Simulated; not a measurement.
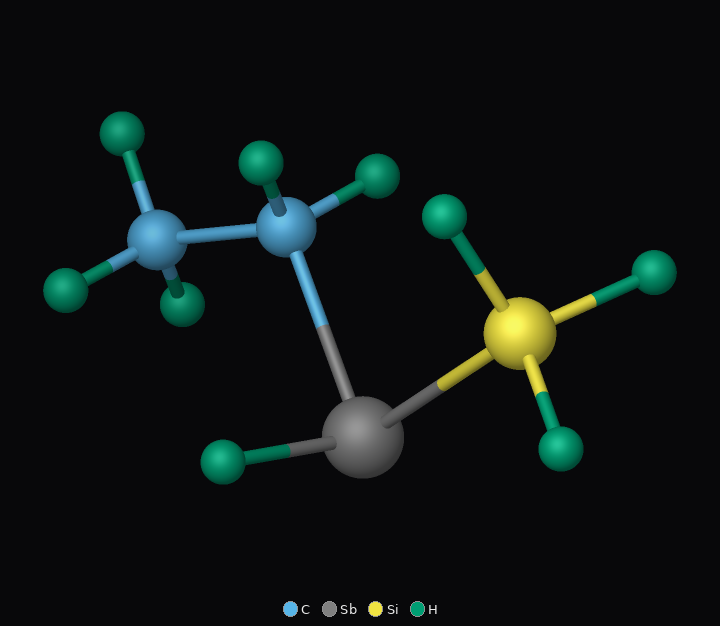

Starting geometry of the run.

Input:

```yaml
crystal:
  periodic: [false, false, false]
  atoms:
    - {symbol: C, position_ang: [-0.524394, 2.248866, 0.158207]}
    - {symbol: C, position_ang: [-0.525428, 0.744698, 0.363194]}
    - {symbol: Sb, position_ang: [1.455407, -0.117756, 0.069119]}
    - {symbol: Si, position_ang: [0.588521, -2.532735, -0.070342]}
    - {symbol: H, position_ang: [-1.518030, 2.671290, 0.337610]}
    - {symbol: H, position_ang: [-0.235988, 2.514257, -0.862056]}
    - {symbol: H, position_ang: [0.171663, 2.749257, 0.836455]}
    - {symbol: H, position_ang: [-0.818503, 0.484475, 1.383076]}
    - {symbol: H, position_ang: [-1.217574, 0.247218, -0.317171]}
    - {symbol: H, position_ang: [1.390888, 0.025444, -1.636425]}
    - {symbol: H, position_ang: [1.627817, -3.422488, -0.654082]}
    - {symbol: H, position_ang: [-0.647624, -2.629393, -0.894202]}
    - {symbol: H, position_ang: [0.273643, -3.017834, 1.301316]}
basis:
  gaussian: {orbitals: def2-SVP}
hamiltonian: {xc: {name: r2SCAN}, dispersion: d3bjatm}
md: {timestep: 2 fs, n_steps: 30, ensemble: nvt_nose_hoover, temperature: 500, initial_velocities: maxwell_boltzmann, seed: 640}
```

It was started with:

```sh
dft run in.yaml --threads 4 --pin off --events-out ev --progress --plain --max-ram 10444MiB
```

Output (its end):

```
mean field -16631.69791902 eV, -611.2036251542 hartree, gradient 1.6e-5 eV, S^2 0.000000; 1 other end points of the search recorded, 0 dependent functions left out
the calculation of the forces begins
reference -16631.69793065 eV, -611.2036255816 hartree; 29, 29 occupied and 88, 88 virtual orbitals, 1350 factors
md step    30: t =    60.00 fs  T =   354.8 K  F+E_penalty+E_count = -16631.78725994 eV  E_kin = 0.504462 eV  conserved = -16631.34873537 eV  (29 SCF iters, 3 dispersion substeps)
Total energy: -16631.78727156 eV, -611.2069087997 hartree
Atom 0 at    -0.469637     2.273283     0.186567 Å, force    -0.052383     0.810557    -0.141930 eV/Å
Atom 1 at    -0.510597     0.779041     0.261083 Å, force    -1.836560    -1.461409     0.322967 eV/Å
Atom 2 at     1.440303    -0.116505     0.076335 Å, force     0.785736    -0.205224    -0.302506 eV/Å
Atom 3 at     0.623422    -2.559378    -0.056953 Å, force    -0.131325     0.210847     0.188014 eV/Å
Atom 4 at    -1.472763     2.717355     0.080319 Å, force    -0.353215    -0.066633     1.045811 eV/Å
Atom 5 at    -0.130093     2.648112    -0.792088 Å, force     1.042925    -0.202321     0.064460 eV/Å
Atom 6 at     0.129183     2.688562     1.048888 Å, force    -0.614494     0.099924    -0.875692 eV/Å
Atom 7 at    -0.972574     0.399292     1.232589 Å, force     0.609773     0.520848    -0.730895 eV/Å
Atom 8 at    -1.181372     0.305074    -0.512281 Å, force     0.542115     0.499950     0.340770 eV/Å
Atom 9 at     1.408222    -0.074121    -1.657653 Å, force     0.020399     0.083034     0.174354 eV/Å
Atom 10 at     1.069205    -3.273855    -1.258694 Å, force     0.419869    -0.186481    -0.380769 eV/Å
Atom 11 at    -0.848229    -2.590255    -0.165420 Å, force    -0.456552     0.036704     0.149818 eV/Å
Atom 12 at     1.047556    -3.306890     1.152914 Å, force     0.023712    -0.139795     0.145597 eV/Å
Dipole moment:    -0.162158     0.166937     0.030485 e Å
```

Self-consistency was reached.

Cost: the run behind this (13 atoms in its input) needed 63 s of wall time on 4 threads of Arm Neoverse V2. The host was shared with other jobs. The program was a development build.
